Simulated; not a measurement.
Errors in the atomisation enthalpy at 298 K

8 molecules of light elements (H to F); the atomisation enthalpy at 298 K in kJ/mol, computed less measured. Shapes, held fixed at every level: PBE0-D4/def2-TZVP. Flexible molecules stand in one conformer, not always the lowest. Thermal terms are harmonic and unscaled (PBE0-D4/def2-TZVP); the spin-orbit lowering of the free atoms is taken from their spectra. Programs: an electronic-structure code. Measured values: Active Thermochemical Tables, CRC Handbook of Chemistry and Physics.

Levels: A = HF/def2-SVP; B = PBE-D4/def2-TZVPP; C = wB97M-V/def2-TZVPP.

```
                    molecule  from tabulated heats      A     B    C
        C2H4O (acetaldehyde)                  2720   -754   +77   +4
               CH4N2O (urea)                  3029  -1093  +129  +14
         C3H6 (cyclopropane)                  3405   -829   +71   +8
    C2H8N2 (ethylenediamine)                  4141  -1281   +97  +16
       C5H8 (1,2-pentadiene)                  5188  -1286  +136   +7
C6H10 (1-methylcyclopentene)                  6485  -1569  +152   +8
     C6H10 (SMILES C=CCCC=C)                  6397  -1564  +144   +4
       C6H8N2 (adiponitrile)                  6841  -1954  +229  +14
```

(1) Which level does best on this set, which worst, and which err to one side?

## Answers

(1) 
| level | kind | mean error | mean absolute error | worst case |
| --- | --- | --- | --- | --- |
| HF/def2-SVP | Hartree–Fock | -1291.2 | 1291.2 | C6H8N2 |
| PBE-D4/def2-TZVPP | GGA | +129.4 | 129.4 | C6H8N2 |
| wB97M-V/def2-TZVPP | range-separated hybrid | +9.4 | 9.4 | C2H8N2 |

On this set wB97M-V/def2-TZVPP has the smallest mean absolute error and HF/def2-SVP the largest. HF/def2-SVP is too low in 8 of 8; PBE-D4/def2-TZVPP is too high in 8 of 8; wB97M-V/def2-TZVPP is too high in 8 of 8. Heats of the atoms come from ATcT where it has them. The levels differ in basis as well as in method. The tabulated value of CH4N2O is in doubt (older tables, estimates, or at odds with other calculations) and kept here. Over the 7 molecules whose values aren't doubted the mean absolute errors are A 1319.6; B 129.4; C 8.7. For HF/def2-SVP and PBE-D4/def2-TZVPP the error tends to grow with the atomisation enthalpy. Hartree–Fock lacks correlation and underbinds. The set is small.

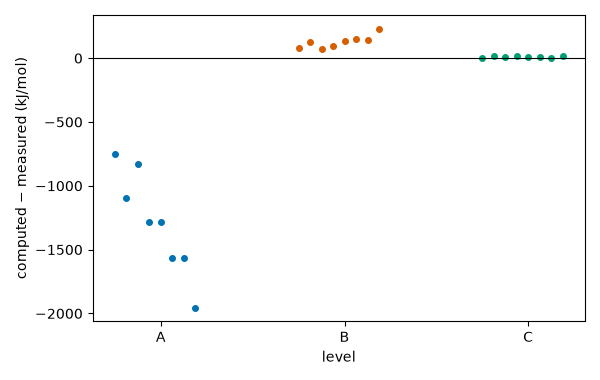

Errors of each level, one point a molecule.

Run times: 32 timed runs behind this (inputs of 7 to 16 atoms) took 0.55 s to 3.8 min of wall time each (median 4.6 s), on 2 to 4 threads of various AMD EPYC and Arm Neoverse processors (where recorded), plus one NVIDIA H100 GPU for 12 of the runs. Of these: PBE-D4/def2-TZVPP single point (8 runs), 0.8 to 12 s each on 2 to 4 threads, plus one NVIDIA H100 GPU for 3 of the runs; wB97M-V/def2-TZVPP single point (8 runs), 2.9 to 19 s each on 2 to 4 threads, plus one NVIDIA H100 GPU for 3 of the runs; PBE0-D4/def2-TZVP vibrational analysis (8 runs), 21 s to 3.8 min each on 2 to 4 threads, plus one NVIDIA H100 GPU for 3 of the runs. Each time covers all that its run computed. Some hosts and some GPUs were shared, so the times are rough. The program was a development build.
